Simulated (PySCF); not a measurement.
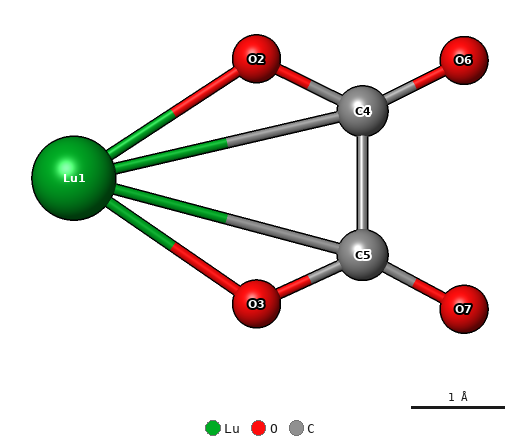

This is the input geometry for a relaxation of LuC₂O₄ (charge +1). Style: ball-and-stick. Shown face on.

Computed with PySCF, RKS PBE0, Lu lcecp-1-SVP with ECP60, O def2-SVP, C def2-SVP; non-relativistic Hamiltonian with scalar-relativistic core potentials; density fitting.

The input:
```
mol = gto.M(atom='''
Lu     0.00000     0.00000    -1.04119
O      1.33000    -0.00000     0.93851
O     -1.33000     0.00000     0.93851
C      0.78000    -0.00000     2.08851
C     -0.78000     0.00000     2.08851
O      1.35000    -0.00000     3.18851
O     -1.35000     0.00000     3.18851''',
    basis={'Lu': 'lcecp-1-SVP', 'O': 'def2-SVP', 'C': 'def2-SVP'},
    ecp={'Lu': 'lcecp-1-SVP'},
    charge=1, spin=0)
mf = dft.RKS(mol, xc='PBE0')
mf.grids.atom_grid = (50, 194)  # f atoms: at least (60, 302), unpruned
mf = mf.density_fit()  # Lu AutoAux, O def2-universal-JKFIT, C def2-universal-JKFIT
mf.conv_tol = 1e-08; mf.max_cycle = 55
mf.kernel(dm0)
# quasi-Newton relaxation in Cartesian coordinates to a largest gradient under 0.00045 Eh/bohr, steps kept in the point group
```

Run as
```bash
OMP_NUM_THREADS=2 python run.py
```

### What does the optimiser find from here?

After 7 geometry steps the energy has fallen by 71.3 kcal/mol. The largest force component goes from 6.6 to 0.0066 eV/Å. Lu1 moves most after the best rigid fit: 0.37 Å. Largest moves by element: Lu 0.37 Å, O 0.15 Å, C 0.03 Å. Some distances before and after: Lu1–O2 2.385 → 1.948 Å, Lu1–C4 3.225 → 2.900 Å, O2–C4 1.275 → 1.378 Å, C4–O6 1.239 → 1.175 Å. Bond angles that change, for instance: O2–Lu1–O3 67.8° → 79.8°, O2–Lu1–C5 47.9° → 55.6°, C5–C4–O6 117.4° → 124.7°.

History of the run:

```csv
step,"E − E(0), kcal/mol","largest force component, eV/Å"
0,0.00,6.6130
1,-37.60,6.6051
2,-66.76,2.4708
3,-70.00,1.5095
4,-71.18,0.4372
5,-71.32,0.0741
6,-71.33,0.0398
7,-71.33,0.0066
```

Final geometry:

```xyz
7

Lu    0.0000    0.0000   -0.6710
O     1.2494    0.0000    0.8234
O    -1.2494    0.0000    0.8234
C     0.7849    0.0000    2.1207
C    -0.7849    0.0000    2.1207
O     1.4544    0.0000    3.0864
O    -1.4544    0.0000    3.0864
```

After the run, drawn alike:

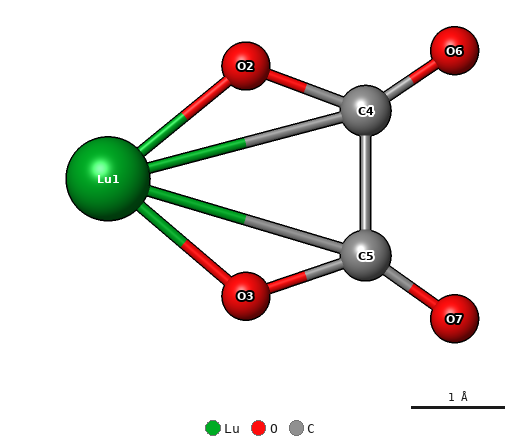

Cost: the PySCF run behind this (7 atoms in its input) took 49 s (wall time) on 2 threads of Arm Neoverse V2. The host was shared, so the time is rough.
